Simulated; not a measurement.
# K on Pt(100): change of the work function, part 2 of 4

How does K on the hollow site change the work function of Pt(100) as the layer fills?

Plane-wave DFT, PBE, built-in PAW.

So far, work function, upper face (eV): step 2 (the clean slab) 5.66.

### Step 3. Adsorbate added, k-mesh 4×4×1, coverage 0.111 ML

System of this step: KPt36 (K/Pt(100)). The cell holds 37 atoms: 36 Pt and 1 K. Its edges and angles: a = 8.316 Å, b = 8.316 Å, c = 26.828 Å, α = 90.0°, β = 90.0°, γ = 90.0°. Vacuum lies along c.

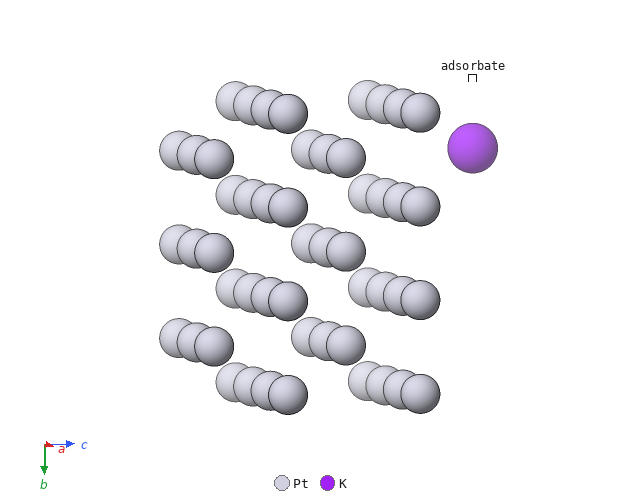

The cell of this step (platinum light grey, potassium purple). Some periodic images of atoms are drawn too.

The clean slab as it ended is repeated in the plane and the adsorbate is set on one face; the cell's size fixes the coverage, and the k-mesh shrinks with it to keep the sampling density about even. Adsorbate and upper layers relax, since the dipole depends on the height.

Contents of input.yaml:

```yaml
crystal:
  lattice:
    - [8.3155757469, 0.0, 0.0]
    - [0.0, 8.3155757469, 0.0]
    - [0.0, 0.0, 26.8281943521]
  atoms:
    - { symbol: Pt, position: [0.1666666667, 0.1666666667, 0.3354679738] }
    - { symbol: Pt, position: [0.0, 0.0, 0.4085254436] }
    - { symbol: Pt, position: [0.1666666667, 0.1666666667, 0.4832624244] }
    - { symbol: Pt, position: [0.0, 0.0, 0.5568206966] }
    - { symbol: Pt, position: [0.1666666667, 0.5, 0.3354679738] }
    - { symbol: Pt, position: [0.0, 0.3333333333, 0.4085254436] }
    - { symbol: Pt, position: [0.1666666667, 0.5, 0.4832624244] }
    - { symbol: Pt, position: [0.0, 0.3333333333, 0.5568206966] }
    - { symbol: Pt, position: [0.1666666667, 0.8333333333, 0.3354679738] }
    - { symbol: Pt, position: [0.0, 0.6666666667, 0.4085254436] }
    - { symbol: Pt, position: [0.1666666667, 0.8333333333, 0.4832624244] }
    - { symbol: Pt, position: [0.0, 0.6666666667, 0.5568206966] }
    - { symbol: Pt, position: [0.5, 0.1666666667, 0.3354679738] }
    - { symbol: Pt, position: [0.3333333333, 0.0, 0.4085254436] }
    - { symbol: Pt, position: [0.5, 0.1666666667, 0.4832624244] }
    - { symbol: Pt, position: [0.3333333333, 0.0, 0.5568206966] }
    - { symbol: Pt, position: [0.5, 0.5, 0.3354679738] }
    - { symbol: Pt, position: [0.3333333333, 0.3333333333, 0.4085254436] }
    - { symbol: Pt, position: [0.5, 0.5, 0.4832624244] }
    - { symbol: Pt, position: [0.3333333333, 0.3333333333, 0.5568206966] }
    - { symbol: Pt, position: [0.5, 0.8333333333, 0.3354679738] }
    - { symbol: Pt, position: [0.3333333333, 0.6666666667, 0.4085254436] }
    - { symbol: Pt, position: [0.5, 0.8333333333, 0.4832624244] }
    - { symbol: Pt, position: [0.3333333333, 0.6666666667, 0.5568206966] }
    - { symbol: Pt, position: [0.8333333333, 0.1666666667, 0.3354679738] }
    - { symbol: Pt, position: [0.6666666667, 0.0, 0.4085254436] }
    - { symbol: Pt, position: [0.8333333333, 0.1666666667, 0.4832624244] }
    - { symbol: Pt, position: [0.6666666667, 0.0, 0.5568206966] }
    - { symbol: Pt, position: [0.8333333333, 0.5, 0.3354679738] }
    - { symbol: Pt, position: [0.6666666667, 0.3333333333, 0.4085254436] }
    - { symbol: Pt, position: [0.8333333333, 0.5, 0.4832624244] }
    - { symbol: Pt, position: [0.6666666667, 0.3333333333, 0.5568206966] }
    - { symbol: Pt, position: [0.8333333333, 0.8333333333, 0.3354679738] }
    - { symbol: Pt, position: [0.6666666667, 0.6666666667, 0.4085254436] }
    - { symbol: Pt, position: [0.8333333333, 0.8333333333, 0.4832624244] }
    - { symbol: Pt, position: [0.6666666667, 0.6666666667, 0.5568206966] }
    - { symbol: K, position: [0.1666666667, 0.1666666667, 0.6645320262] }
kpoints:
  mp_grid: { grid: [4, 4, 1] }
hamiltonian:
  xc: pbe
scf:
  occupations: { method: fermi_dirac, width: 0.1 }
  convergence: { dr2_threshold: 1.0e-08 }
efield:
  axis: 3
  dipole_correction: true
  ramp_position: 0.97
  ramp_width: 0.06
relax:
  f_tol: 0.02
  max_steps: 60
  constraints:
    - { sites: [0, 1, 4, 5, 8, 9, 12, 13, 16, 17, 20, 21, 24, 25, 28, 29, 32, 33] }
output:
  write_potential: true
  write_density: true
  volumetric_format: npy
```

Launch:

```bash
$ dft run input.yaml --threads 4 --pin off --max-ram 16384MiB --backend cpu --events-out ev --progress --plain --runs-dir out
```

Numbers of over 12 decimals in the logs are rounded to 6 here.

What it wrote:

```text
[...]
Crystal: 37 atoms, lattice volume = 1855.137 Å³
Basis set: ecut = 420 eV, 36201 PW (Γ), exchange–correlation on 120×120×360 points (8 copies of the dense FFT grid, shifted against one another)
Bands: 395, of which v1, the nominal top of the filled ones, is band 329 counted from 1 (328 counted from 0)
Symmetry: 8 space group operations
[...]
k-points: 6 of 16
[...]
SCF iter   1: F=—  HF=-452354.251638 eV  |F-HF|=—  |Δ(HF+E_count)|=         —  Δρ=8.77e-3  dr2=1.34e1  ethr=1.77e-3  p=1.087 e·Å  D=1.06e-1 V/Å  ΔV_dip=-2.84 eV  dr2_dipole=2.07e0  V_vac-E_F(+/−)=2.29/5.13 eV  ⟨swp⟩=7.2  Hψ=9757  notcnv=0  defer=110
[...]
SCF iter  13: F=-452353.865879 eV  HF=-452353.865879 eV  |F-HF|=1.08e-8  |Δ(HF+E_count)|=   1.13e-7  Δρ=2.86e-7  dr2=4.85e-9  ethr=1.52e-12  p=1.161 e·Å  D=1.13e-1 V/Å  ΔV_dip=-3.04 eV  dr2_dipole=2.63e-11  V_vac-E_F(+/−)=2.63/5.66 eV  ⟨swp⟩=9.0  Hψ=14561  notcnv=0
SCF 1 converged in 13 iterations: F = -452353.865879 eV  dr2 = 4.85e-9
[...]
relax step   1: F+E_penalty+E_count = -452353.86587903 eV  Δ(F+E_penalty+E_count) = +0.000e0 eV  max|allowed force component| = 4.956e-1 eV/Å  Δτ_max = 0.0000 Å  (13 SCF iters, accepted)
[...]
SCF iter  11: F=-452353.904121 eV  HF=-452353.904121 eV  |F-HF|=8.79e-9  |Δ(HF+E_count)|=   2.70e-8  Δρ=2.37e-7  dr2=3.35e-9  ethr=1.52e-12  p=1.094 e·Å  D=1.07e-1 V/Å  ΔV_dip=-2.86 eV  dr2_dipole=3.92e-13  V_vac-E_F(+/−)=2.80/5.67 eV  ⟨swp⟩=8.0  Hψ=13671  notcnv=0
SCF 2 converged in 11 iterations: F = -452353.904121 eV  dr2 = 3.35e-9
[...]
relax step   2: F+E_penalty+E_count = -452353.90412077 eV  Δ(F+E_penalty+E_count) = -3.824e-2 eV  max|allowed force component| = 3.059e-1 eV/Å  Δτ_max = 0.0851 Å  (11 SCF iters, accepted)
SCF iter   1: F=—  HF=-452353.927422 eV  |F-HF|=—  |Δ(HF+E_count)|=         —  Δρ=1.10e-3  dr2=6.20e-2  ethr=8.37e-4  p=1.094 e·Å  D=1.07e-1 V/Å  ΔV_dip=-2.86 eV  dr2_dipole=1.04e-2  V_vac-E_F(+/−)=2.80/5.67 eV  ⟨swp⟩=5.8  Hψ=5662  notcnv=0  defer=106
[...]
SCF iter  11: F=-452353.924290 eV  HF=-452353.924290 eV  |F-HF|=1.84e-8  |Δ(HF+E_count)|=   6.40e-8  Δρ=3.61e-7  dr2=5.58e-9  ethr=1.52e-12  p=0.999 e·Å  D=9.74e-2 V/Å  ΔV_dip=-2.61 eV  dr2_dipole=8.01e-11  V_vac-E_F(+/−)=3.05/5.66 eV  ⟨swp⟩=8.8  Hψ=14315  notcnv=0
SCF 3 converged in 11 iterations: F = -452353.924290 eV  dr2 = 5.58e-9
relax step   3: F+E_penalty+E_count = -452353.92428995 eV  Δ(F+E_penalty+E_count) = -2.017e-2 eV  max|allowed force component| = 8.173e-2 eV/Å  Δτ_max = 0.1645 Å  (11 SCF iters, accepted)
SCF iter   1: F=—  HF=-452353.927334 eV  |F-HF|=—  |Δ(HF+E_count)|=         —  Δρ=2.85e-4  dr2=4.71e-3  ethr=5.60e-6  p=0.999 e·Å  D=9.74e-2 V/Å  ΔV_dip=-2.61 eV  dr2_dipole=1.55e-3  V_vac-E_F(+/−)=3.05/5.66 eV  ⟨swp⟩=6.0  Hψ=6051  notcnv=0  defer=145
[...]
SCF iter   9: F=-452353.925972 eV  HF=-452353.925972 eV  |F-HF|=2.22e-8  |Δ(HF+E_count)|=   8.79e-8  Δρ=3.74e-7  dr2=5.30e-9  ethr=1.52e-12  p=1.020 e·Å  D=9.95e-2 V/Å  ΔV_dip=-2.67 eV  dr2_dipole=1.98e-11  V_vac-E_F(+/−)=2.99/5.66 eV  ⟨swp⟩=7.7  Hψ=15447  notcnv=0
SCF 4 converged in 9 iterations: F = -452353.925972 eV  dr2 = 5.30e-9
[...]
relax step   4: F+E_penalty+E_count = -452353.92597154 eV  Δ(F+E_penalty+E_count) = -1.682e-3 eV  max|allowed force component| = 1.064e-2 eV/Å  Δτ_max = 0.0390 Å  (9 SCF iters, accepted)
NSCF: frozen V_eff on 6 k-points
the search or the solves at the SCF's close may have found levels that the self-consistency loop had missed (the run counts none). By its estimate they hold under 1e-12 electrons; where the run keeps them, the occupations were computed again with them
[...]
SCF converged after 9 iterations
Free energy (F): -452353.925972 eV
[...]
Internal energy: -452351.877988 eV  (E = F + TS)
E sigma→0 (E₀):  -452352.901980 eV
Entropy (-TS):   -2.047983 eV (-55.351 meV/atom)
Fermi energy:    3.887551 eV
Dipole field:    D = 0.099529 V/Å  (p = 1.020388 e·Å, saw-weighted, corrected)
Work function:   Φ+ = 2.9941 eV   Φ− = 5.6643 eV
[...]
--- Forces (eV/Å), atoms counted from 1 ---
  atom   1  Pt    -0.00000000     0.00000000    -0.08790669
  atom   2  Pt    -0.00189944    -0.00189944     0.11962944
  atom   3  Pt    -0.00000000     0.00000000    -0.00222158
  atom   4  Pt     0.00535057     0.00535057     0.00615330
  atom   5  Pt     0.00000000     0.00257467    -0.08985111
  atom   6  Pt    -0.00189944     0.00189944     0.11962944
  atom   7  Pt     0.00000000    -0.00173029    -0.00048050
  atom   8  Pt     0.00535057    -0.00535057     0.00615330
  atom   9  Pt     0.00000000    -0.00257467    -0.08985111
  atom  10  Pt    -0.00526480     0.00000000     0.08539125
  atom  11  Pt     0.00000000     0.00173029    -0.00048050
  atom  12  Pt    -0.00129459     0.00000000    -0.00200574
  atom  13  Pt     0.00257467     0.00000000    -0.08985111
  atom  14  Pt     0.00189944    -0.00189944     0.11962944
  atom  15  Pt    -0.00173029     0.00000000    -0.00048050
  atom  16  Pt    -0.00535057     0.00535057     0.00615330
  atom  17  Pt     0.00343127     0.00343127    -0.09421115
  atom  18  Pt     0.00189944     0.00189944     0.11962944
  atom  19  Pt    -0.00155672    -0.00155672    -0.00049840
  atom  20  Pt    -0.00535057    -0.00535057     0.00615330
  atom  21  Pt     0.00343127    -0.00343127    -0.09421115
  atom  22  Pt     0.00526480     0.00000000     0.08539125
  atom  23  Pt    -0.00155672     0.00155672    -0.00049840
  atom  24  Pt     0.00129459     0.00000000    -0.00200574
  atom  25  Pt    -0.00257467     0.00000000    -0.08985111
  atom  26  Pt     0.00000000    -0.00526480     0.08539125
  atom  27  Pt     0.00173029     0.00000000    -0.00048050
  atom  28  Pt     0.00000000    -0.00129459    -0.00200574
  atom  29  Pt    -0.00343127     0.00343127    -0.09421115
  atom  30  Pt     0.00000000     0.00526480     0.08539125
  atom  31  Pt     0.00155672    -0.00155672    -0.00049840
  atom  32  Pt     0.00000000     0.00129459    -0.00200574
  atom  33  Pt    -0.00343127    -0.00343127    -0.09421115
  atom  34  Pt     0.00000000     0.00000000     0.00409581
  atom  35  Pt     0.00155672     0.00155672    -0.00049840
  atom  36  Pt     0.00000000     0.00000000     0.00006913
  atom  37  K     -0.00000000     0.00000000    -0.01063861
  max |Σ_I F_I| component: 9.36e-5 eV/Å
--- Band table (eV; the first three rows and the last of 6) ---
  k-point 0: bands = [... 325 lower, 3.5507, 3.5589, 3.8177, 3.8190, 3.8233, 3.8233, 3.8649, 3.8934, ... 62 higher]
  k-point 1: bands = [... 325 lower, 3.8054, 3.8143, 3.8676, 3.8730, 3.8852, 3.8972, 3.9107, 3.9188, ... 62 higher]
  k-point 2: bands = [... 325 lower, 3.8162, 3.8586, 3.8623, 3.8859, 3.8868, 3.8922, 3.8988, 4.0419, ... 62 higher]
  k-point 5: bands = [... 325 lower, 3.9120, 3.9120, 3.9142, 4.0459, 4.0459, 4.0496, 4.0499, 4.4205, ... 62 higher]
--- Relaxed structure (4 steps of the walk, 4 accepted, 0 SCFs on fresh bases) ---
  F+E_penalty+E_count = -452353.92597154 eV   max|allowed force component| = 1.064e-2 eV/Å
  atoms:
    - { symbol: Pt, position: [0.166667, 0.166667, 0.3354679738] }
    - { symbol: Pt, position: [1.6666659794015235e-11, 1.6666659794015235e-11, 0.408525] }
    - { symbol: Pt, position: [0.166667, 0.166667, 0.483474] }
    - { symbol: Pt, position: [-0.000564814, -0.000564814, 0.557046] }
    - { symbol: Pt, position: [0.166667, 0.500000, 0.3354679738] }
    - { symbol: Pt, position: [1.6666659794015235e-11, 0.333333, 0.408525] }
    - { symbol: Pt, position: [0.166667, 0.500272, 0.483425] }
    - { symbol: Pt, position: [-0.000564814, 0.333898, 0.557046] }
    - { symbol: Pt, position: [0.166667, 0.833333, 0.3354679738] }
    - { symbol: Pt, position: [1.6666659794015235e-11, 0.666667, 0.408525] }
    - { symbol: Pt, position: [0.166667, 0.833061, 0.483425] }
    - { symbol: Pt, position: [-9.961841093165298e-5, 0.666667, 0.557325] }
    - { symbol: Pt, position: [0.500000, 0.166667, 0.3354679738] }
    - { symbol: Pt, position: [0.333333, 1.6666659794015235e-11, 0.408525] }
    - { symbol: Pt, position: [0.500272, 0.166667, 0.483425] }
    - { symbol: Pt, position: [0.333898, -0.000564814, 0.557046] }
    - { symbol: Pt, position: [0.500000, 0.500000, 0.3354679738] }
    - { symbol: Pt, position: [0.333333, 0.333333, 0.408525] }
    - { symbol: Pt, position: [0.500320, 0.500320, 0.483365] }
    - { symbol: Pt, position: [0.333898, 0.333898, 0.557046] }
    - { symbol: Pt, position: [0.500000, 0.833333, 0.3354679738] }
    - { symbol: Pt, position: [0.333333, 0.666667, 0.408525] }
    - { symbol: Pt, position: [0.500320, 0.833014, 0.483365] }
    - { symbol: Pt, position: [0.333433, 0.666667, 0.557325] }
    - { symbol: Pt, position: [0.833333, 0.166667, 0.3354679738] }
    - { symbol: Pt, position: [0.666667, 1.6666659794015235e-11, 0.408525] }
    - { symbol: Pt, position: [0.833061, 0.166667, 0.483425] }
    - { symbol: Pt, position: [0.666667, -9.961841093165294e-5, 0.557325] }
    - { symbol: Pt, position: [0.833333, 0.500000, 0.3354679738] }
    - { symbol: Pt, position: [0.666667, 0.333333, 0.408525] }
    - { symbol: Pt, position: [0.833014, 0.500320, 0.483365] }
    - { symbol: Pt, position: [0.666667, 0.333433, 0.557325] }
    - { symbol: Pt, position: [0.833333, 0.833333, 0.3354679738] }
    - { symbol: Pt, position: [0.666667, 0.666667, 0.408525] }
    - { symbol: Pt, position: [0.833014, 0.833014, 0.483365] }
    - { symbol: Pt, position: [0.666667, 0.666667, 0.557286] }
    - { symbol: K, position: [0.166667, 0.166667, 0.656682] }
```

Elapsed: 14 min, on 4 threads of Intel Xeon Platinum 8259CL at 2.50GHz (Skylake/Cascade Lake), shared host; peak memory 12 GiB.

The steps of the relaxation:

```csv
step,energy less that of the first step (eV),largest force component (eV/Å)
1,0.0000,0.4956
2,-0.0382,0.3059
3,-0.0584,0.0817
4,-0.0601,0.0106
```

The run keeps the 8 symmetry operations that it works with, so distortions that break them were not tested.

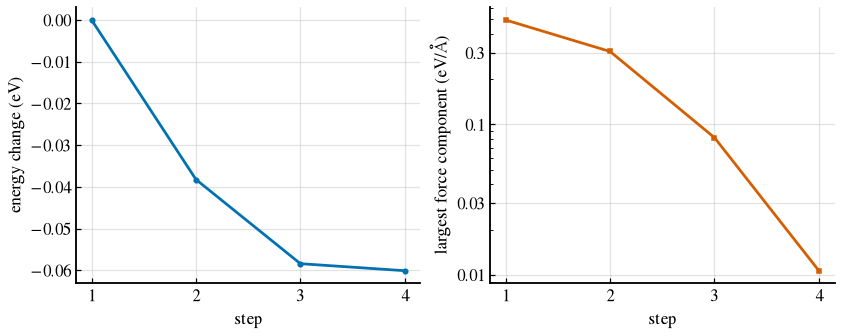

Energy and largest force along the relaxation.

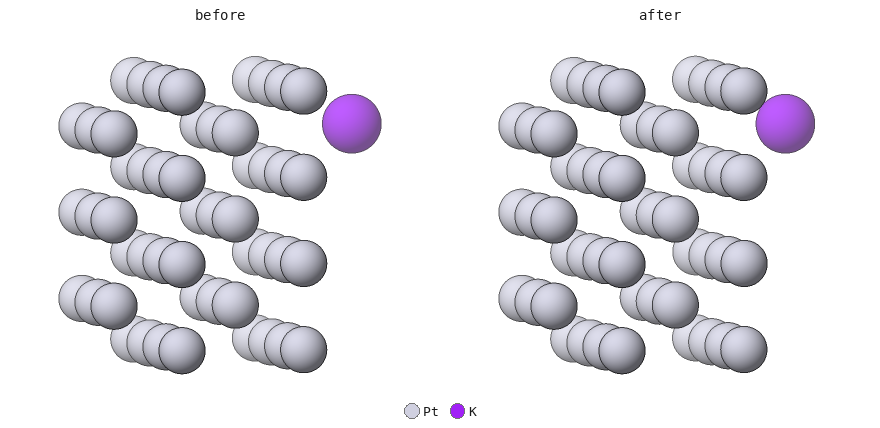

The structure before and after the relaxation, drawn at the same scale.

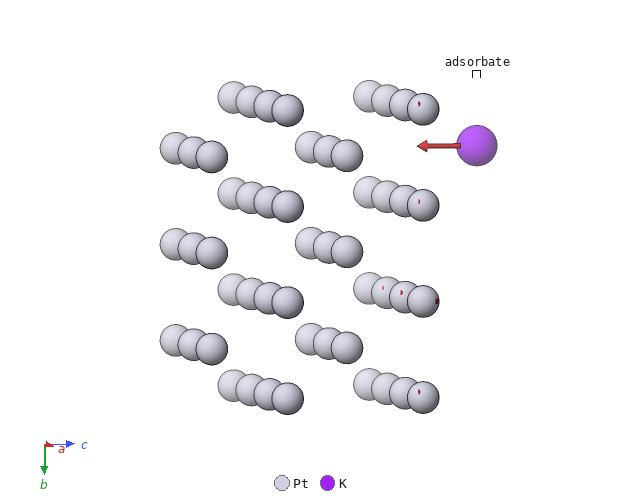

Displacements in the relaxation, exaggerated; the longest in the cell stands for 0.21 Å. Some periodic images of atoms are drawn too.

The atoms that moved most (Å):

```csv
atom,dx,dy,dz,length
K37,0.000,0.000,-0.211,0.211
Pt12,-0.001,0.000,0.014,0.014
Pt28,0.000,-0.001,0.014,0.014
Pt24,0.001,0.000,0.014,0.014
Pt32,0.000,0.001,0.014,0.014
Pt36,0.000,0.000,0.012,0.012
Pt4,-0.005,-0.005,0.006,0.009
Pt16,0.005,-0.005,0.006,0.009
```

Final coordinates:

```xyz
37
Lattice="8.3156 0.0000 0.0000 0.0000 8.3156 0.0000 0.0000 0.0000 26.8282" Properties=species:S:1:pos:R:3
Pt    1.3859    1.3859    9.0000
Pt    0.0000    0.0000   10.9600
Pt    1.3859    1.3859   12.9707
Pt   -0.0047   -0.0047   14.9445
Pt    1.3859    4.1578    9.0000
Pt    0.0000    2.7719   10.9600
Pt    1.3859    4.1601   12.9694
Pt   -0.0047    2.7766   14.9445
Pt    1.3859    6.9296    9.0000
Pt    0.0000    5.5437   10.9600
Pt    1.3859    6.9274   12.9694
Pt   -0.0008    5.5437   14.9520
Pt    4.1578    1.3859    9.0000
Pt    2.7719    0.0000   10.9600
Pt    4.1601    1.3859   12.9694
Pt    2.7766   -0.0047   14.9445
Pt    4.1578    4.1578    9.0000
Pt    2.7719    2.7719   10.9600
Pt    4.1604    4.1604   12.9678
Pt    2.7766    2.7766   14.9445
Pt    4.1578    6.9296    9.0000
Pt    2.7719    5.5437   10.9600
Pt    4.1604    6.9270   12.9678
Pt    2.7727    5.5437   14.9520
Pt    6.9296    1.3859    9.0000
Pt    5.5437    0.0000   10.9600
Pt    6.9274    1.3859   12.9694
Pt    5.5437   -0.0008   14.9520
Pt    6.9296    4.1578    9.0000
Pt    5.5437    2.7719   10.9600
Pt    6.9270    4.1604   12.9678
Pt    5.5437    2.7727   14.9520
Pt    6.9296    6.9296    9.0000
Pt    5.5437    5.5437   10.9600
Pt    6.9270    6.9270   12.9678
Pt    5.5437    5.5437   14.9510
K     1.3859    1.3859   17.6176
```

Numbers from this step:

```
energy at zero smearing        : -452352.9020 eV
work function, upper face      : 2.994 eV
work function, lower face      : 5.664 eV
dipole along the normal        : 1.020 e·Å
step between the vacuum levels : -2.670 eV
```

Running mean over 1.96 Å of the planar mean; the ramp of the sawtooth is left out. The electron's electrostatic potential energy less the Fermi level by z:

```csv
z (Å),electron's electrostatic potential energy less the Fermi level (eV)
4,5.66
5,5.66
6,5.62
7,4.97
8,-3.02
9,-11.3
10,-12.0
11,-12.1
12,-11.7
13,-12.1
14,-11.7
15,-11.1
16,-2.78
17,3.07
18,2.57
19,2.85
20,2.99
21,2.99
22,2.99
23,2.99
```

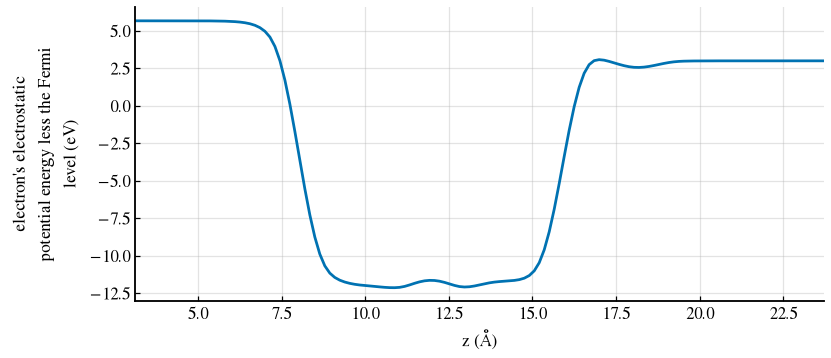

Electron's electrostatic potential energy less the Fermi level against z.

The relaxation took 4 steps and lowered the energy by 0.060 eV; the largest force on the free atoms ends at 0.011 eV/Å.

The covered face has 2.99 eV, -2.66 eV against the clean one; the bare back face has moved by +0.01 eV, a measure of how thin the slab is.

(Part 2 of 4 ends here.)

[Logs are printed without paths, hosts, clocks, repeated set-up lines and the standing remarks that a program may print on its own settings, such as how far it seeks lower states.]

[Hosts, paths, dates, database ids (printed as entryN), source tags and the programs' standing remarks are cut or masked in the printed files.]

[Maps of the electrostatic potential energy from the program leave out the sawtooth potential of an applied field or a dipole correction, so their vacuum need not be flat; planar profiles and work functions include it.]
